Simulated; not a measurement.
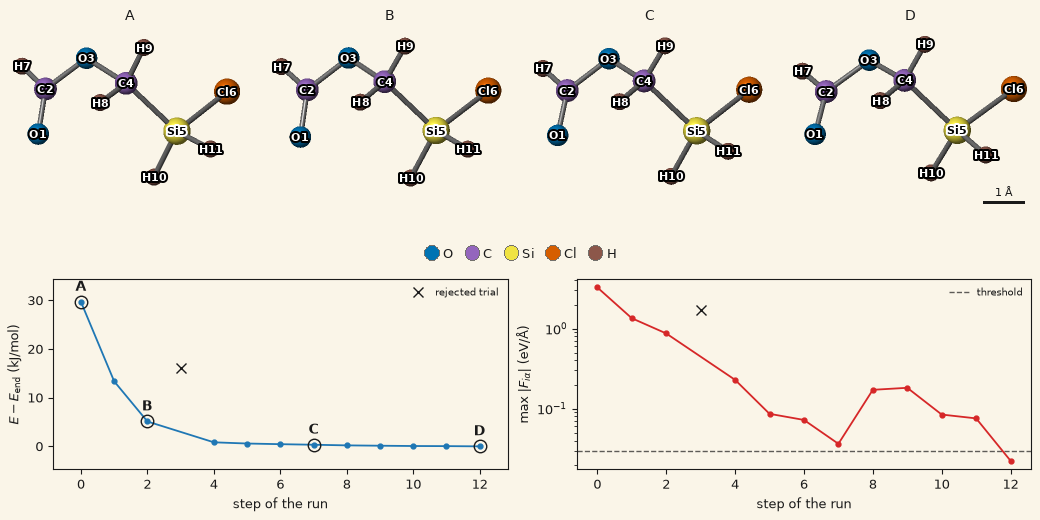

Frames of a relaxation of C2H5ClO2Si (coarse preliminary run), marked on the history of the run. Style: ball-and-stick. Shown from a free direction.

The start comes from a force field.

Computed with RKS PBE-D4/def2-SVP.

Input
```yaml
crystal:
  periodic: [false, false, false]
  atoms:
    - {symbol: O, position_ang: [-1.710200, 1.310200, -0.432700]}
    - {symbol: C, position_ang: [-1.571600, 1.028400, 0.715100]}
    - {symbol: O, position_ang: [-0.853700, -0.017800, 1.125900]}
    - {symbol: C, position_ang: [-0.148600, -0.812000, 0.086800]}
    - {symbol: Si, position_ang: [1.363200, -0.228000, -0.718900]}
    - {symbol: Cl, position_ang: [2.817500, -0.039900, 0.735200]}
    - {symbol: H, position_ang: [-1.952500, 1.561300, 1.594300]}
    - {symbol: H, position_ang: [-0.938600, -1.001700, -0.688500]}
    - {symbol: H, position_ang: [-0.014500, -1.778900, 0.593100]}
    - {symbol: H, position_ang: [1.225900, 1.119600, -1.305400]}
    - {symbol: H, position_ang: [1.848500, -1.198100, -1.684200]}
basis:
  gaussian: {orbitals: def2-SVP}
hamiltonian: {xc: pbe, dispersion: d4}
relax: {f_tol: 0.03, max_steps: 200}
```

Launched with:
```bash
dft run in.yaml --threads 4 --pin off --events-out ev --progress --plain --max-ram 10444MiB
```

> What happens along the run?

H10 moves most after the best rigid fit: 0.21 Å. By element the largest moves are H 0.21 Å, Cl 0.21 Å, O 0.20 Å, C 0.09 Å, Si 0.08 Å. Among the contacts that change: C4–Si5 1.810 → 1.907 Å, Si5–H11 1.452 → 1.502 Å, O3–C4 1.486 → 1.446 Å, C2–H7 1.096 → 1.119 Å. Bond angles that change, for instance: O3–C4–Si5 122.4° → 112.7°, O3–C4–H8 103.8° → 110.0°, H8–C4–H9 104.8° → 109.0°. The energy falls by 29.7 kJ/mol in 11 accepted moves (12 points after the start). Largest force component: 3.3 eV/Å at the start, 0.022 eV/Å at the end. The line search rejected the trial step at point 3 of the run, counted from 0. Cost: 19 s on 4 threads of Arm Neoverse V1, with other jobs on the host. From step 0 to 2: O1 moves most (0.10 Å), energy −24.6 kJ/mol. From step 2 to 7: O1 moves most (0.13 Å), energy −4.78 kJ/mol. From step 7 to 12: Cl6 moves most (0.16 Å), energy −0.33 kJ/mol.

```tsv
step	E − E(0), kJ/mol	largest force component, eV/Å	note
0	0.00	3.2764	
1	-16.33	1.3509	
2	-24.58	0.8715	
3	-13.55	1.7238	rejected
4	-28.86	0.2293	
5	-29.11	0.0862	
6	-29.25	0.0723	
7	-29.36	0.0364	
8	-29.49	0.1721	
9	-29.56	0.1823	
10	-29.62	0.0844	
11	-29.65	0.0756	
12	-29.69	0.0223
```
